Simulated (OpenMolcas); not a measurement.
## Multiconfigurational calculation for Re⁴⁺ complex

Re⁴⁺ with 6 ligands (F; octahedron, 2.02 Å), neutralised by 6 outer point charges of +0.33 e, whose field is part of the energies. Computed at this level: state-averaged SS-CASPT2, IPEA shift 0.25, imaginary shift 0.1 hartree, closed shells 5s 5p of the metal and the valence shells of the ligands correlated, active space 3 electrons in the shell 5d, basis ANO-RCC-VDZP on the metal and ANO-RCC-VDZP on the ligands, DKH2 scalar Hamiltonian, spin-orbit coupling by RASSI with atomic mean-field integrals (OpenMolcas).

### Results in brief

- outcome: converged
- energy of the lowest spin-free term: −17276.25220 hartree
- energy of the lowest spin-orbit level: −17276.26065 hartree
- CASPT2 correlation energy: −1.5795 hartree
- largest spread among components of a term: 81.5 cm⁻¹
- lowest reference weight: 0.701
- hardware: 1 thread of Arm Neoverse V1, 24 GiB of memory available, shared host
- wall time: 2.9 min
- peak memory: 0.6 GiB

### Notes

The components of ²E, which symmetry makes degenerate, are split by 82 cm⁻¹ in CASPT2. This is an artefact; the levels of such states rest on averages and are uncertain by about as much. To bear in mind: covalent bonds, ligand orbitals missing from the active space; distances are set from ionic radii, not optimised.

### The input
```
&GATEWAY
Coord
7

Re 0.0 0.0 0.0
F 2.020000 0.000000 0.000000
F 0.000000 2.020000 0.000000
F -2.020000 0.000000 0.000000
F 0.000000 -2.020000 0.000000
F 0.000000 0.000000 2.020000
F 0.000000 0.000000 -2.020000
Basis=Re.ANO-RCC-VDZP,F.ANO-RCC-VDZP
Group=XYZ
NoMove
AngMom=0.0 0.0 0.0
AMFI
RICD
XField
3 Angstrom 0
4.620000 0.000000 0.000000 0.333333
0.000000 4.620000 0.000000 0.333333
0.000000 0.000000 4.620000 0.333333
&SEWARD
&RASSCF
FileOrb=start.orb
Symmetry=1
Spin=4
nActEl=3 0 0
Inactive=30 34
Ras2=5 0
CIRoot=10 10 1
SDav=10
CIMx=300
Iter=150 100
PrWF=0.3
OrbListing=Nothing
MaxOrb=0
LevShft=1.0
>>> COPY $Project.JobIph JOB001
&RASSCF
FileOrb=start.orb
Symmetry=1
Spin=2
nActEl=3 0 0
Inactive=30 34
Ras2=5 0
CIRoot=40 40 1
SDav=40
CIMx=300
Iter=150 100
PrWF=0.3
OrbListing=Nothing
MaxOrb=0
LevShft=1.0
>>> COPY $Project.JobIph JOB002
&RASSI
NrOfJobIphs=2 10 40
1 2 3 4 5 6 7 8 9 10
1 2 3 4 5 6 7 8 9 10 11 12 13 14 15 16 17 18 19 20 21 22 23 24 25 26 27
28 29 30 31 32 33 34 35 36 37 38 39 40
IphNames
JOB001
JOB002
EJob
SpinOrbit
DIPRint=1.0
SOCoupling=1000.0
Subsets=2
Property=9
'ANGMOM' 1 'ANGMOM' 2 'ANGMOM' 3 'MLTPL  1' 1 'MLTPL  1' 2 'MLTPL  1' 3
'AMFI' 1 'AMFI' 2 'AMFI' 3
SOProperty=3
'ANGMOM' 1 'ANGMOM' 2 'ANGMOM' 3
>>> COPY JOB001 $Project.JobIph
&CASPT2
Multistate=10 1 2 3 4 5 6 7 8 9 10
NoMult
Frozen=17 19
IPEA=0.25
Imaginary=0.1
MaxIter=60
WThr=0.0 0.3 0.05
PrWF=0.5
NoMix
>>> COPY JOB002 $Project.JobIph
&CASPT2
Multistate=40 1 2 3 4 5 6 7 8 9 10 11 12 13 14 15 16 17 18 19 20 21 22
23 24 25 26 27 28 29 30 31 32 33 34 35 36 37 38 39 40
NoMult
Frozen=17 19
IPEA=0.25
Imaginary=0.1
MaxIter=60
WThr=0.0 0.3 0.05
PrWF=0.5
NoMix
```

The file start.orb holds starting orbitals from an earlier step. A driver script formed the levels outside the program, from RASSI's spin-orbit matrix and the CASPT2 energies (for multi-state variants, the effective Hamiltonian), averaged over the components of each term or state. The log and the time are those of the CASPT2 step.

Launched with:
```bash
OMP_NUM_THREADS=1 MOLCAS_MEM=2457 MOLCAS_PROJECT=a pymolcas a.inp > a.log  # once for each step of the input, in one work folder
```

### Log (extracts)
```
--- CASPT2 ---
Orbital specifications:
      -----------------------

      Symmetry species                           1   2
                                                ag  au
      Frozen orbitals                           17  19
      Inactive orbitals                         13  15
      Active orbitals                            5   0
      Secondary orbitals                        43  40
      Deleted orbitals                           0   0
      Number of basis functions                 78  74
Type of calculation                        SS-CASPT2
      Fock operator                              state-specific
      IPEA shift                                 0.25
      Real shift                                 0.00
      Imaginary shift                            0.10
      The input orbitals will be transformed to quasi-canonical
Reference energy:      -17274.6727220528
      E2 (Non-variational):      -1.5781346281
      Shift correction:          -0.0013429485
      E2 (Variational):          -1.5794775767
      Total energy:          -17276.2521996295
      Residual norm:              0.0000000701
      Reference weight:           0.71015
      Contributions to the CASPT2 correlation energy
      Active & Virtual Only:         -0.0084302854
      One Inactive Excited:          -0.1289465386
      Two Inactive Excited:          -1.4407578041
Reference energy:      -17274.5370235433
      E2 (Non-variational):      -1.5750274197
      Shift correction:          -0.0013509388
      E2 (Variational):          -1.5763783585
      Total energy:          -17276.1134019019
      Residual norm:              0.0000000940
      Reference weight:           0.70989
      Contributions to the CASPT2 correlation energy
      Active & Virtual Only:         -0.0082213926
      One Inactive Excited:          -0.1381186036
      Two Inactive Excited:          -1.4286874234
::    CASPT2 Root  1     Total energy: -17276.25219963
::    CASPT2 Root  2     Total energy: -17276.11340190
::    CASPT2 Root  3     Total energy: -17276.11336481
::    CASPT2 Root  4     Total energy: -17276.11331844
::    CASPT2 Root  5     Total energy: -17276.08459969
::    CASPT2 Root  6     Total energy: -17276.08472077
::    CASPT2 Root  7     Total energy: -17276.08471193
::    CASPT2 Root  8     Total energy: -17275.96544214
::    CASPT2 Root  9     Total energy: -17275.96543878
::    CASPT2 Root 10     Total energy: -17275.96546269
--- CASPT2 ---
Orbital specifications:
      -----------------------

      Symmetry species                           1   2
                                                ag  au
      Frozen orbitals                           17  19
      Inactive orbitals                         13  15
      Active orbitals                            5   0
      Secondary orbitals                        43  40
      Deleted orbitals                           0   0
      Number of basis functions                 78  74
Type of calculation                        SS-CASPT2
      Fock operator                              state-specific
      IPEA shift                                 0.25
      Real shift                                 0.00
      Imaginary shift                            0.10
      The input orbitals will be transformed to quasi-canonical
Reference energy:      -17274.6073676576
      E2 (Non-variational):      -1.5893976029
      Shift correction:          -0.0013823033
      E2 (Variational):          -1.5907799062
      Total energy:          -17276.1981475638
      Residual norm:              0.0000006447
      Reference weight:           0.70734
      Contributions to the CASPT2 correlation energy
      Active & Virtual Only:         -0.0121305736
      One Inactive Excited:          -0.1317696967
      Two Inactive Excited:          -1.4454973326
Reference energy:      -17274.6073676576
      E2 (Non-variational):      -1.5892297050
      Shift correction:          -0.0013838492
      E2 (Variational):          -1.5906135543
      Total energy:          -17276.1979812119
      Residual norm:              0.0000006359
      Reference weight:           0.70735
      Contributions to the CASPT2 correlation energy
      Active & Virtual Only:         -0.0121516257
      One Inactive Excited:          -0.1315814388
      Two Inactive Excited:          -1.4454966406
::    CASPT2 Root  1     Total energy: -17276.19814756
::    CASPT2 Root  2     Total energy: -17276.19798121
::    CASPT2 Root  3     Total energy: -17276.19757098
::    CASPT2 Root  4     Total energy: -17276.19764426
::    CASPT2 Root  5     Total energy: -17276.19760338
::    CASPT2 Root  6     Total energy: -17276.16507175
::    CASPT2 Root  7     Total energy: -17276.16510683
::    CASPT2 Root  8     Total energy: -17276.16514829
::    CASPT2 Root  9     Total energy: -17276.07461697
::    CASPT2 Root 10     Total energy: -17276.06571121
::    CASPT2 Root 11     Total energy: -17276.06571724
::    CASPT2 Root 12     Total energy: -17276.06568997
::    CASPT2 Root 13     Total energy: -17276.06298481
::    CASPT2 Root 14     Total energy: -17276.06288970
::    CASPT2 Root 15     Total energy: -17276.06299920
::    CASPT2 Root 16     Total energy: -17276.05865998
::    CASPT2 Root 17     Total energy: -17276.05828858
::    CASPT2 Root 18     Total energy: -17276.04668381
::    CASPT2 Root 19     Total energy: -17276.04668260
::    CASPT2 Root 20     Total energy: -17276.04668977
::    CASPT2 Root 21     Total energy: -17276.02882856
::    CASPT2 Root 22     Total energy: -17276.02868811
::    CASPT2 Root 23     Total energy: -17276.02878703
::    CASPT2 Root 24     Total energy: -17276.02520039
::    CASPT2 Root 25     Total energy: -17275.98147735
::    CASPT2 Root 26     Total energy: -17275.98150599
::    CASPT2 Root 27     Total energy: -17275.92817487
::    CASPT2 Root 28     Total energy: -17275.92827838
::    CASPT2 Root 29     Total energy: -17275.92829351
::    CASPT2 Root 30     Total energy: -17275.92365840
```

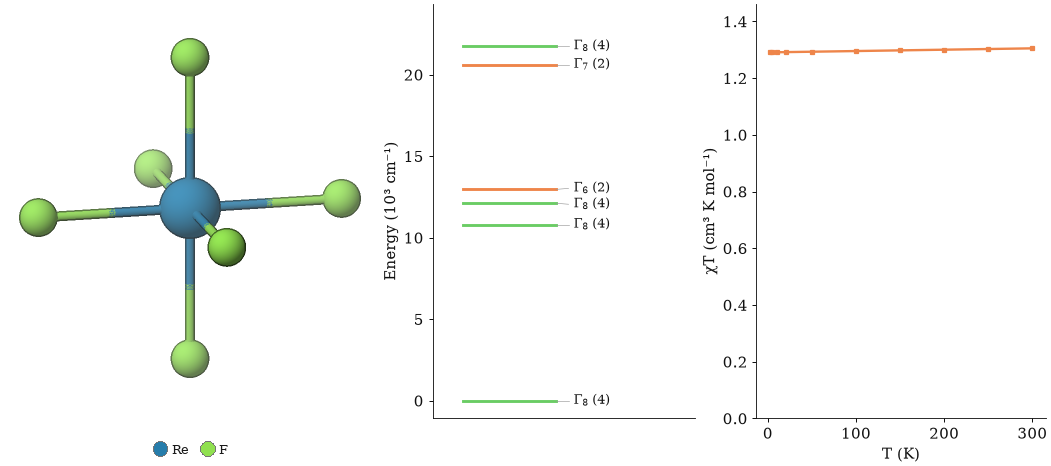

Fig. 1: Re⁴⁺ (5d³) with 6 ligands, F⁻, at 2.02 Å (arrangement: octahedron, Oh), neutralised by outer point charges of +0.33 e, and its levels and susceptibility. Labels give the representation in O, Td, D4 or D3 as the site allows (double group for half-integer spin) where it could be assigned and, in brackets, the degeneracy; spin-free states, where drawn, share the zero of the spin-orbit levels. Powder susceptibility by Van Vleck's formula. The ground level is Γ₈, 4-fold degenerate, 94 % from states of spin multiplicity 4. The next level lies at 10,800 cm⁻¹ (Γ₈). χT is 1.29 cm³ K mol⁻¹ at 2 K and 1.31 at 300 K, an effective moment of 3.23 μB.
